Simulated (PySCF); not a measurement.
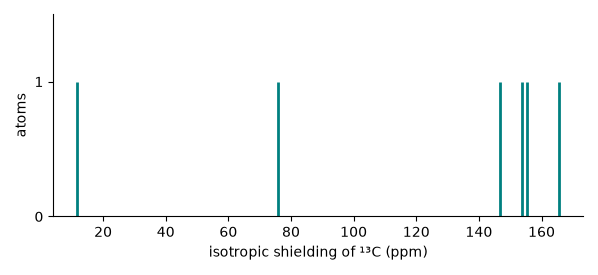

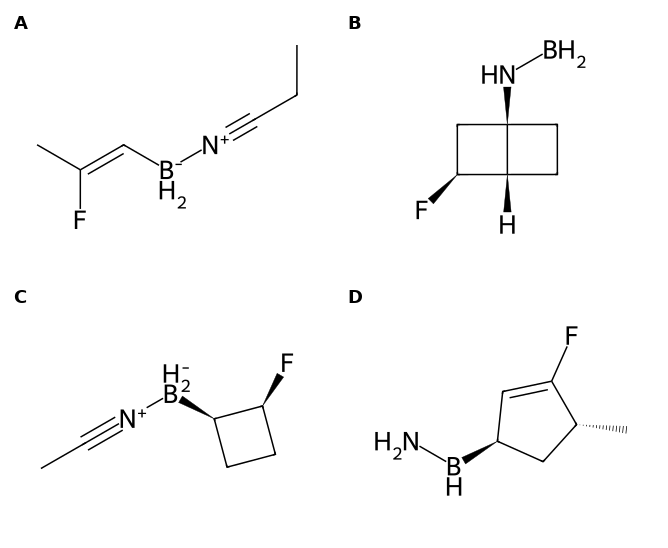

The sticks are computed shieldings of one of the molecules, for one fixed geometry (GFN2-xTB) with near-equal lines merged to their mean. Low shielding means a high chemical shift. Method: GIAO PBE0/pcSseg-1 NMR shielding, non-relativistic, gas phase (PySCF 2.14.0).

Which molecule gives this pattern?

Answer. D, `C[C@@H]1C[C@@H](BN)C=C1F`. Its 6 C atoms give lines at 11.7, 75.9, 146.8, 153.6, 155.2, 165.6 ppm.

The geometry is semi-empirical. Around B such bond lengths and angles can be off by a tenth of an ångström or more and by several degrees, and values that hang on the shape move with them.

Cost: 4 timed runs behind this (PBE0/pcSseg-1 NMR shielding; inputs of 20 atoms) needed 70 to 86 s of wall time each, on one thread of Arm Neoverse N1. The hosts were shared, so the times are rough.
